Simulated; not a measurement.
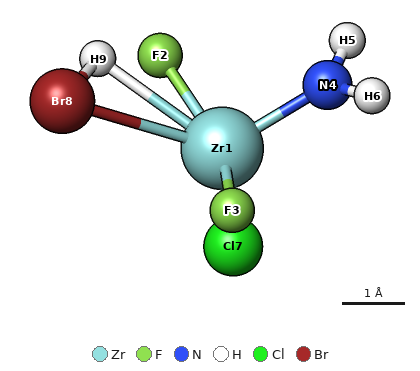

Fig. 1: The structure as given in the input (ball-and-stick view, seen on its broad side; atoms are numbered from 1 in the order of the input). Sticks mark near contacts. Bond lengths as drawn: Br–H 1.57 Å, Br–Zr 2.92 Å, Cl–Zr 2.35 Å, F–Zr 1.90 to 2.07 Å, H–N 1.02 Å, H–Zr 2.48 Å and N–Zr 1.99 Å.

## ZrNH$_{3}$BrClF$_{2}$: molecular dynamics (part 1 of 4)

The run: molecular dynamics of ZrNH$_{3}$BrClF$_{2}$. Method and program: RKS PBE0/def2-SVP.

It belongs to a series of runs on one base structure; here: dynamics from the highest image of the converged band. Figures and captions count atoms from 1; the log counts them from 0 in places.

### Output
```
Engine: dft, aarch64-unknown-linux-gnu
Functional definition: PBE0
  parameter a = 0.25
  parameter kappa = 0.804
  parameter beta = 0.06672455060314922
  exchange = (1 - a)*pbe_x(kappa = kappa, mu = beta*pi^2/3) + a*exact_x
  correlation = pbe_c(beta = beta)
1451 factors; integrals over basis functions are off by at most 4.3e-4 eV
mean field evaluation 1: about -90783.3393 eV, gradient 7.0e1 eV
mean field evaluation 2: about -90732.2974 eV, gradient 1.7e2 eV
mean field evaluation 4: about -90792.5414 eV, gradient 9.2e0 eV
mean field evaluation 8: about -90792.7717 eV, gradient 7.0e-1 eV
mean field evaluation 16: about -90792.7729 eV, gradient 1.1e-4 eV
mean field -90792.77288986 eV, -3336.5728621505 hartree, gradient 1.9e-5 eV, S^2 0.000000; 0 other end points of the search recorded, 0 dependent functions left out
the calculation of the forces begins
reference -90792.77295548 eV, -3336.5728645622 hartree; 46, 46 occupied and 92, 92 virtual orbitals, 1451 factors
md step     0: t =     0.00 fs  T =   100.0 K  F+E_penalty+E_count = -90792.77288986 eV  E_kin = 0.090482 eV  conserved = -90792.68240786 eV  (31 SCF iters)
these checks for a lower state are left out or cut short: starts, cluster_reference, orbital_swaps, neighbouring_geometries, increment
1451 factors; integrals over basis functions are off by at most 4.2e-4 eV
mean field -90792.77257233 eV, -3336.5728504814 hartree, gradient 1.4e-5 eV, S^2 0.000000; 0 other end points of the search recorded, 0 dependent functions left out
the calculation of the forces begins
reference -90792.77263794 eV, -3336.5728528926 hartree; 46, 46 occupied and 92, 92 virtual orbitals, 1451 factors
md step     1: t =     0.50 fs  T =    99.7 K  F+E_penalty+E_count = -90792.77257233 eV  E_kin = 0.090168 eV  conserved = -90792.68240439 eV  (27 SCF iters)
[... from here on the SCF iterations and repeated set-up lines of each step are left out, up to the last step ...]
md step     2: t =     1.00 fs  T =    98.6 K  F+E_penalty+E_count = -90792.77161605 eV  E_kin = 0.089220 eV  conserved = -90792.68239637 eV  (27 SCF iters)
md step     3: t =     1.50 fs  T =    97.0 K  F+E_penalty+E_count = -90792.77014527 eV  E_kin = 0.087759 eV  conserved = -90792.68238635 eV  (27 SCF iters)
md step     4: t =     2.00 fs  T =    95.0 K  F+E_penalty+E_count = -90792.76831628 eV  E_kin = 0.085939 eV  conserved = -90792.68237760 eV  (26 SCF iters)
md step     5: t =     2.50 fs  T =    92.7 K  F+E_penalty+E_count = -90792.76626666 eV  E_kin = 0.083894 eV  conserved = -90792.68237238 eV  (27 SCF iters)
md step     6: t =     3.00 fs  T =    90.3 K  F+E_penalty+E_count = -90792.76408020 eV  E_kin = 0.081709 eV  conserved = -90792.68237095 eV  (26 SCF iters)
md step     7: t =     3.50 fs  T =    87.8 K  F+E_penalty+E_count = -90792.76178236 eV  E_kin = 0.079411 eV  conserved = -90792.68237168 eV  (26 SCF iters)
md step     8: t =     4.00 fs  T =    85.1 K  F+E_penalty+E_count = -90792.75936580 eV  E_kin = 0.076994 eV  conserved = -90792.68237185 eV  (26 SCF iters)
md step     9: t =     4.50 fs  T =    82.3 K  F+E_penalty+E_count = -90792.75683164 eV  E_kin = 0.074462 eV  conserved = -90792.68236920 eV  (26 SCF iters)
md step    10: t =     5.00 fs  T =    79.4 K  F+E_penalty+E_count = -90792.75422452 eV  E_kin = 0.071862 eV  conserved = -90792.68236297 eV  (27 SCF iters)
md step    11: t =     5.50 fs  T =    76.6 K  F+E_penalty+E_count = -90792.75164420 eV  E_kin = 0.069290 eV  conserved = -90792.68235427 eV  (26 SCF iters)
md step    12: t =     6.00 fs  T =    73.9 K  F+E_penalty+E_count = -90792.74922817 eV  E_kin = 0.066883 eV  conserved = -90792.68234561 eV  (26 SCF iters)
md step    13: t =     6.50 fs  T =    71.6 K  F+E_penalty+E_count = -90792.74711287 eV  E_kin = 0.064773 eV  conserved = -90792.68233978 eV  (27 SCF iters)
md step    14: t =     7.00 fs  T =    69.7 K  F+E_penalty+E_count = -90792.74539025 eV  E_kin = 0.063051 eV  conserved = -90792.68233903 eV  (26 SCF iters)
md step    15: t =     7.50 fs  T =    68.2 K  F+E_penalty+E_count = -90792.74407566 eV  E_kin = 0.061732 eV  conserved = -90792.68234322 eV  (27 SCF iters)
md step    16: t =     8.00 fs  T =    67.1 K  F+E_penalty+E_count = -90792.74310354 eV  E_kin = 0.060752 eV  conserved = -90792.68235118 eV  (26 SCF iters)
md step    17: t =     8.50 fs  T =    66.3 K  F+E_penalty+E_count = -90792.74234847 eV  E_kin = 0.059988 eV  conserved = -90792.68236029 eV  (26 SCF iters)
md step    18: t =     9.00 fs  T =    65.5 K  F+E_penalty+E_count = -90792.74166731 eV  E_kin = 0.059300 eV  conserved = -90792.68236757 eV  (26 SCF iters)
md step    19: t =     9.50 fs  T =    64.7 K  F+E_penalty+E_count = -90792.74094556 eV  E_kin = 0.058575 eV  conserved = -90792.68237095 eV  (27 SCF iters)
md step    20: t =    10.00 fs  T =    63.8 K  F+E_penalty+E_count = -90792.74012971 eV  E_kin = 0.057760 eV  conserved = -90792.68237011 eV  (27 SCF iters)
md step    21: t =    10.50 fs  T =    62.8 K  F+E_penalty+E_count = -90792.73923263 eV  E_kin = 0.056866 eV  conserved = -90792.68236654 eV  (27 SCF iters)
md step    22: t =    11.00 fs  T =    61.8 K  F+E_penalty+E_count = -90792.73831041 eV  E_kin = 0.055948 eV  conserved = -90792.68236285 eV  (27 SCF iters)
md step    23: t =    11.50 fs  T =    60.9 K  F+E_penalty+E_count = -90792.73742212 eV  E_kin = 0.055061 eV  conserved = -90792.68236138 eV  (31 SCF iters)
md step    24: t =    12.00 fs  T =    59.9 K  F+E_penalty+E_count = -90792.73659334 eV  E_kin = 0.054230 eV  conserved = -90792.68236314 eV  (27 SCF iters)
md step    25: t =    12.50 fs  T =    59.1 K  F+E_penalty+E_count = -90792.73580224 eV  E_kin = 0.053435 eV  conserved = -90792.68236747 eV  (27 SCF iters)
md step    26: t =    13.00 fs  T =    58.2 K  F+E_penalty+E_count = -90792.73499420 eV  E_kin = 0.052623 eV  conserved = -90792.68237086 eV  (27 SCF iters)
md step    27: t =    13.50 fs  T =    57.2 K  F+E_penalty+E_count = -90792.73412394 eV  E_kin = 0.051753 eV  conserved = -90792.68237098 eV  (27 SCF iters)
md step    28: t =    14.00 fs  T =    56.2 K  F+E_penalty+E_count = -90792.73319642 eV  E_kin = 0.050830 eV  conserved = -90792.68236619 eV  (26 SCF iters)
md step    29: t =    14.50 fs  T =    55.2 K  F+E_penalty+E_count = -90792.73229256 eV  E_kin = 0.049936 eV  conserved = -90792.68235677 eV  (26 SCF iters)
md step    30: t =    15.00 fs  T =    54.4 K  F+E_penalty+E_count = -90792.73156443 eV  E_kin = 0.049219 eV  conserved = -90792.68234496 eV  (26 SCF iters)
md step    31: t =    15.50 fs  T =    54.0 K  F+E_penalty+E_count = -90792.73120069 eV  E_kin = 0.048867 eV  conserved = -90792.68233399 eV  (26 SCF iters)
md step    32: t =    16.00 fs  T =    54.2 K  F+E_penalty+E_count = -90792.73137535 eV  E_kin = 0.049048 eV  conserved = -90792.68232707 eV  (26 SCF iters)
md step    33: t =    16.50 fs  T =    55.1 K  F+E_penalty+E_count = -90792.73219817 eV  E_kin = 0.049872 eV  conserved = -90792.68232614 eV  (26 SCF iters)
md step    34: t =    17.00 fs  T =    56.8 K  F+E_penalty+E_count = -90792.73368412 eV  E_kin = 0.051353 eV  conserved = -90792.68233131 eV  (26 SCF iters)
md step    35: t =    17.50 fs  T =    59.0 K  F+E_penalty+E_count = -90792.73575191 eV  E_kin = 0.053411 eV  conserved = -90792.68234089 eV  (27 SCF iters)
md step    36: t =    18.00 fs  T =    61.8 K  F+E_penalty+E_count = -90792.73825050 eV  E_kin = 0.055898 eV  conserved = -90792.68235210 eV  (26 SCF iters)
md step    37: t =    18.50 fs  T =    64.8 K  F+E_penalty+E_count = -90792.74100295 eV  E_kin = 0.058641 eV  conserved = -90792.68236214 eV  (26 SCF iters)
md step    38: t =    19.00 fs  T =    67.9 K  F+E_penalty+E_count = -90792.74384992 eV  E_kin = 0.061481 eV  conserved = -90792.68236922 eV  (26 SCF iters)
md step    39: t =    19.50 fs  T =    71.1 K  F+E_penalty+E_count = -90792.74667647 eV  E_kin = 0.064303 eV  conserved = -90792.68237355 eV  (26 SCF iters)
md step    40: t =    20.00 fs  T =    74.1 K  F+E_penalty+E_count = -90792.74941138 eV  E_kin = 0.067035 eV  conserved = -90792.68237653 eV  (26 SCF iters)
md step    41: t =    20.50 fs  T =    76.9 K  F+E_penalty+E_count = -90792.75200426 eV  E_kin = 0.069624 eV  conserved = -90792.68238023 eV  (26 SCF iters)
md step    42: t =    21.00 fs  T =    79.6 K  F+E_penalty+E_count = -90792.75439434 eV  E_kin = 0.072008 eV  conserved = -90792.68238590 eV  (26 SCF iters)
md step    43: t =    21.50 fs  T =    81.9 K  F+E_penalty+E_count = -90792.75649125 eV  E_kin = 0.074098 eV  conserved = -90792.68239313 eV  (26 SCF iters)
md step    44: t =    22.00 fs  T =    83.8 K  F+E_penalty+E_count = -90792.75818148 eV  E_kin = 0.075782 eV  conserved = -90792.68239970 eV  (27 SCF iters)
md step    45: t =    22.50 fs  T =    85.1 K  F+E_penalty+E_count = -90792.75936146 eV  E_kin = 0.076958 eV  conserved = -90792.68240301 eV  (27 SCF iters)
md step    46: t =    23.00 fs  T =    85.7 K  F+E_penalty+E_count = -90792.75998080 eV  E_kin = 0.077580 eV  conserved = -90792.68240065 eV  (26 SCF iters)
md step    47: t =    23.50 fs  T =    85.9 K  F+E_penalty+E_count = -90792.76007780 eV  E_kin = 0.077686 eV  conserved = -90792.68239217 eV  (31 SCF iters)
md step    48: t =    24.00 fs  T =    85.6 K  F+E_penalty+E_count = -90792.75978697 eV  E_kin = 0.077408 eV  conserved = -90792.68237907 eV  (26 SCF iters)
md step    49: t =    24.50 fs  T =    85.0 K  F+E_penalty+E_count = -90792.75931466 eV  E_kin = 0.076950 eV  conserved = -90792.68236453 eV  (26 SCF iters)
md step    50: t =    25.00 fs  T =    84.6 K  F+E_penalty+E_count = -90792.75888947 eV  E_kin = 0.076537 eV  conserved = -90792.68235249 eV  (26 SCF iters)
md step    51: t =    25.50 fs  T =    84.4 K  F+E_penalty+E_count = -90792.75870361 eV  E_kin = 0.076358 eV  conserved = -90792.68234547 eV  (26 SCF iters)
md step    52: t =    26.00 fs  T =    84.6 K  F+E_penalty+E_count = -90792.75886767 eV  E_kin = 0.076523 eV  conserved = -90792.68234516 eV  (26 SCF iters)
md step    53: t =    26.50 fs  T =    85.1 K  F+E_penalty+E_count = -90792.75938835 eV  E_kin = 0.077038 eV  conserved = -90792.68235064 eV  (27 SCF iters)
md step    54: t =    27.00 fs  T =    86.0 K  F+E_penalty+E_count = -90792.76017981 eV  E_kin = 0.077820 eV  conserved = -90792.68235980 eV  (27 SCF iters)
md step    55: t =    27.50 fs  T =    87.0 K  F+E_penalty+E_count = -90792.76109894 eV  E_kin = 0.078729 eV  conserved = -90792.68236959 eV  (27 SCF iters)
md step    56: t =    28.00 fs  T =    88.0 K  F+E_penalty+E_count = -90792.76199322 eV  E_kin = 0.079616 eV  conserved = -90792.68237742 eV  (28 SCF iters)
md step    57: t =    28.50 fs  T =    88.8 K  F+E_penalty+E_count = -90792.76274202 eV  E_kin = 0.080360 eV  conserved = -90792.68238195 eV  (27 SCF iters)
md step    58: t =    29.00 fs  T =    89.4 K  F+E_penalty+E_count = -90792.76327773 eV  E_kin = 0.080894 eV  conserved = -90792.68238344 eV  (27 SCF iters)
md step    59: t =    29.50 fs  T =    89.7 K  F+E_penalty+E_count = -90792.76358197 eV  E_kin = 0.081199 eV  conserved = -90792.68238324 eV  (27 SCF iters)
md step    60: t =    30.00 fs  T =    89.8 K  F+E_penalty+E_count = -90792.76366455 eV  E_kin = 0.081282 eV  conserved = -90792.68238277 eV  (27 SCF iters)
md step    61: t =    30.50 fs  T =    89.7 K  F+E_penalty+E_count = -90792.76354133 eV  E_kin = 0.081159 eV  conserved = -90792.68238265 eV  (27 SCF iters)
md step    62: t =    31.00 fs  T =    89.3 K  F+E_penalty+E_count = -90792.76322526 eV  E_kin = 0.080843 eV  conserved = -90792.68238186 eV  (27 SCF iters)
md step    63: t =    31.50 fs  T =    88.8 K  F+E_penalty+E_count = -90792.76273802 eV  E_kin = 0.080359 eV  conserved = -90792.68237907 eV  (27 SCF iters)
md step    64: t =    32.00 fs  T =    88.1 K  F+E_penalty+E_count = -90792.76213131 eV  E_kin = 0.079758 eV  conserved = -90792.68237314 eV  (27 SCF iters)
md step    65: t =    32.50 fs  T =    87.5 K  F+E_penalty+E_count = -90792.76150342 eV  E_kin = 0.079139 eV  conserved = -90792.68236441 eV  (27 SCF iters)
md step    66: t =    33.00 fs  T =    86.9 K  F+E_penalty+E_count = -90792.76099398 eV  E_kin = 0.078639 eV  conserved = -90792.68235494 eV  (26 SCF iters)
md step    67: t =    33.50 fs  T =    86.7 K  F+E_penalty+E_count = -90792.76075265 eV  E_kin = 0.078405 eV  conserved = -90792.68234789 eV  (26 SCF iters)
md step    68: t =    34.00 fs  T =    86.8 K  F+E_penalty+E_count = -90792.76089052 eV  E_kin = 0.078544 eV  conserved = -90792.68234629 eV  (26 SCF iters)
md step    69: t =    34.50 fs  T =    87.4 K  F+E_penalty+E_count = -90792.76143347 eV  E_kin = 0.079082 eV  conserved = -90792.68235172 eV  (25 SCF iters)
md step    70: t =    35.00 fs  T =    88.3 K  F+E_penalty+E_count = -90792.76229730 eV  E_kin = 0.079934 eV  conserved = -90792.68236338 eV  (27 SCF iters)
md step    71: t =    35.50 fs  T =    89.4 K  F+E_penalty+E_count = -90792.76329862 eV  E_kin = 0.080920 eV  conserved = -90792.68237859 eV  (31 SCF iters)
md step    72: t =    36.00 fs  T =    90.4 K  F+E_penalty+E_count = -90792.76420015 eV  E_kin = 0.081807 eV  conserved = -90792.68239274 eV  (27 SCF iters)
md step    73: t =    36.50 fs  T =    91.0 K  F+E_penalty+E_count = -90792.76478149 eV  E_kin = 0.082380 eV  conserved = -90792.68240113 eV  (26 SCF iters)
md step    74: t =    37.00 fs  T =    91.2 K  F+E_penalty+E_count = -90792.76491251 eV  E_kin = 0.082512 eV  conserved = -90792.68240038 eV  (26 SCF iters)
md step    75: t =    37.50 fs  T =    90.9 K  F+E_penalty+E_count = -90792.76460679 eV  E_kin = 0.082217 eV  conserved = -90792.68238956 eV  (26 SCF iters)
md step    76: t =    38.00 fs  T =    90.3 K  F+E_penalty+E_count = -90792.76403588 eV  E_kin = 0.081665 eV  conserved = -90792.68237084 eV  (27 SCF iters)
md step    77: t =    38.50 fs  T =    89.7 K  F+E_penalty+E_count = -90792.76349580 eV  E_kin = 0.081147 eV  conserved = -90792.68234846 eV  (27 SCF iters)
md step    78: t =    39.00 fs  T =    89.5 K  F+E_penalty+E_count = -90792.76333599 eV  E_kin = 0.081007 eV  conserved = -90792.68232880 eV  (27 SCF iters)
md step    79: t =    39.50 fs  T =    90.1 K  F+E_penalty+E_count = -90792.76386699 eV  E_kin = 0.081550 eV  conserved = -90792.68231659 eV  (27 SCF iters)
md step    80: t =    40.00 fs  T =    91.7 K  F+E_penalty+E_count = -90792.76528242 eV  E_kin = 0.082968 eV  conserved = -90792.68231464 eV  (26 SCF iters)
md step    81: t =    40.50 fs  T =    94.3 K  F+E_penalty+E_count = -90792.76761473 eV  E_kin = 0.085292 eV  conserved = -90792.68232279 eV  (26 SCF iters)
md step    82: t =    41.00 fs  T =    97.7 K  F+E_penalty+E_count = -90792.77073733 eV  E_kin = 0.088399 eV  conserved = -90792.68233841 eV  (27 SCF iters)
md step    83: t =    41.50 fs  T =   101.7 K  F+E_penalty+E_count = -90792.77440599 eV  E_kin = 0.092048 eV  conserved = -90792.68235750 eV  (26 SCF iters)
md step    84: t =    42.00 fs  T =   106.0 K  F+E_penalty+E_count = -90792.77832072 eV  E_kin = 0.095945 eV  conserved = -90792.68237608 eV  (26 SCF iters)
md step    85: t =    42.50 fs  T =   110.3 K  F+E_penalty+E_count = -90792.78218769 eV  E_kin = 0.099796 eV  conserved = -90792.68239159 eV  (27 SCF iters)
md step    86: t =    43.00 fs  T =   114.2 K  F+E_penalty+E_count = -90792.78576448 eV  E_kin = 0.103362 eV  conserved = -90792.68240223 eV  (27 SCF iters)
md step    87: t =    43.50 fs  T =   117.7 K  F+E_penalty+E_count = -90792.78888724 eV  E_kin = 0.106480 eV  conserved = -90792.68240737 eV  (27 SCF iters)
md step    88: t =    44.00 fs  T =   120.5 K  F+E_penalty+E_count = -90792.79148074 eV  E_kin = 0.109074 eV  conserved = -90792.68240709 eV  (27 SCF iters)
md step    89: t =    44.50 fs  T =   122.8 K  F+E_penalty+E_count = -90792.79355738 eV  E_kin = 0.111156 eV  conserved = -90792.68240131 eV  (27 SCF iters)
md step    90: t =    45.00 fs  T =   124.7 K  F+E_penalty+E_count = -90792.79521151 eV  E_kin = 0.112820 eV  conserved = -90792.68239130 eV  (27 SCF iters)
md step    91: t =    45.50 fs  T =   126.2 K  F+E_penalty+E_count = -90792.79660372 eV  E_kin = 0.114225 eV  conserved = -90792.68237842 eV  (27 SCF iters)
md step    92: t =    46.00 fs  T =   127.7 K  F+E_penalty+E_count = -90792.79793761 eV  E_kin = 0.115573 eV  conserved = -90792.68236492 eV  (26 SCF iters)
md step    93: t =    46.50 fs  T =   129.4 K  F+E_penalty+E_count = -90792.79942474 eV  E_kin = 0.117071 eV  conserved = -90792.68235363 eV  (27 SCF iters)
md step    94: t =    47.00 fs  T =   131.4 K  F+E_penalty+E_count = -90792.80124157 eV  E_kin = 0.118894 eV  conserved = -90792.68234731 eV  (26 SCF iters)
md step    95: t =    47.50 fs  T =   133.9 K  F+E_penalty+E_count = -90792.80348660 eV  E_kin = 0.121139 eV  conserved = -90792.68234805 eV  (31 SCF iters)
md step    96: t =    48.00 fs  T =   136.8 K  F+E_penalty+E_count = -90792.80614884 eV  E_kin = 0.123792 eV  conserved = -90792.68235641 eV  (26 SCF iters)
md step    97: t =    48.50 fs  T =   140.1 K  F+E_penalty+E_count = -90792.80909894 eV  E_kin = 0.126728 eV  conserved = -90792.68237107 eV  (26 SCF iters)
md step    98: t =    49.00 fs  T =   143.4 K  F+E_penalty+E_count = -90792.81210996 eV  E_kin = 0.129721 eV  conserved = -90792.68238880 eV  (26 SCF iters)
md step    99: t =    49.50 fs  T =   146.4 K  F+E_penalty+E_count = -90792.81490738 eV  E_kin = 0.132502 eV  conserved = -90792.68240515 eV  (26 SCF iters)
md step   100: t =    50.00 fs  T =   149.0 K  F+E_penalty+E_count = -90792.81723881 eV  E_kin = 0.134823 eV  conserved = -90792.68241569 eV  (27 SCF iters)
md step   101: t =    50.50 fs  T =   150.9 K  F+E_penalty+E_count = -90792.81894473 eV  E_kin = 0.136528 eV  conserved = -90792.68241672 eV  (26 SCF iters)
md step   102: t =    51.00 fs  T =   152.1 K  F+E_penalty+E_count = -90792.82001170 eV  E_kin = 0.137604 eV  conserved = -90792.68240771 eV  (26 SCF iters)
md step   103: t =    51.50 fs  T =   152.7 K  F+E_penalty+E_count = -90792.82058551 eV  E_kin = 0.138195 eV  conserved = -90792.68239056 eV  (27 SCF iters)
md step   104: t =    52.00 fs  T =   153.1 K  F+E_penalty+E_count = -90792.82094110 eV  E_kin = 0.138571 eV  conserved = -90792.68236960 eV  (27 SCF iters)
md step   105: t =    52.50 fs  T =   153.7 K  F+E_penalty+E_count = -90792.82141275 eV  E_kin = 0.139062 eV  conserved = -90792.68235062 eV  (27 SCF iters)
md step   106: t =    53.00 fs  T =   154.7 K  F+E_penalty+E_count = -90792.82230280 eV  E_kin = 0.139964 eV  conserved = -90792.68233914 eV  (25 SCF iters)
md step   107: t =    53.50 fs  T =   156.3 K  F+E_penalty+E_count = -90792.82379398 eV  E_kin = 0.141455 eV  conserved = -90792.68233898 eV  (26 SCF iters)
md step   108: t =    54.00 fs  T =   158.6 K  F+E_penalty+E_count = -90792.82588963 eV  E_kin = 0.143539 eV  conserved = -90792.68235094 eV  (26 SCF iters)
md step   109: t =    54.50 fs  T =   161.4 K  F+E_penalty+E_count = -90792.82839996 eV  E_kin = 0.146027 eV  conserved = -90792.68237278 eV  (26 SCF iters)
md step   110: t =    55.00 fs  T =   164.2 K  F+E_penalty+E_count = -90792.83097944 eV  E_kin = 0.148580 eV  conserved = -90792.68239950 eV  (26 SCF iters)
md step   111: t =    55.50 fs  T =   166.6 K  F+E_penalty+E_count = -90792.83320774 eV  E_kin = 0.150784 eV  conserved = -90792.68242403 eV  (27 SCF iters)
md step   112: t =    56.00 fs  T =   168.3 K  F+E_penalty+E_count = -90792.83469667 eV  E_kin = 0.152256 eV  conserved = -90792.68244033 eV  (27 SCF iters)
```

The PBE0/def2-SVP dynamics run behind this (9 atoms in its input) took 11 min (wall time) on 4 threads of Arm Neoverse V1, with a peak memory of 0.42 GiB. Command: `dft run input.yaml --threads 4 --pin off --max-ram 5120MiB --backend cpu --events-out ev --progress --plain --runs-dir out`. The host was shared with other jobs. The program was a development build.
